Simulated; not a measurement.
# Vibrational modes of AgBr

AgBr, hexagonal, space group P6₃/mmc (No. 194). The arrows show how the atoms move in two of the vibrations at the zone centre; half a period later all arrows turn round. Modes computed with PBE by linear response (a plane-wave cutoff of 420 eV and 6 × 6 × 4 k-points), at the computed lattice constants.

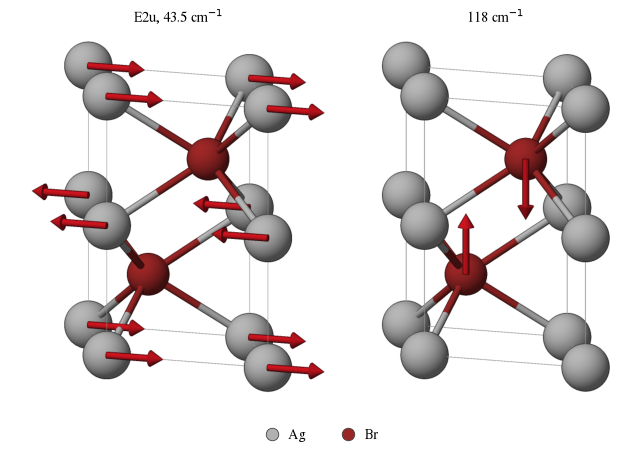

- The E2u mode at 43.5 cm⁻¹ is twofold, so the motion can also point elsewhere; in it the Br atoms stay at rest and the Ag atoms move.
- The mode at 118 cm⁻¹: the Ag atoms stay at rest and the Br atoms move.

Away from the zone centre this structure has imaginary frequencies with PBE, so it isn't stable at this level.

The structure was drawn up for calculations; no measured crystal of this kind stands behind it.

Cost of the run (DFPT phonons and Raman tensors, PBE, AgBr, 4 atoms, k-mesh 6×6×4, cutoff 420 eV): 18 min of wall time on 4 threads of Arm Neoverse N1, shared host.
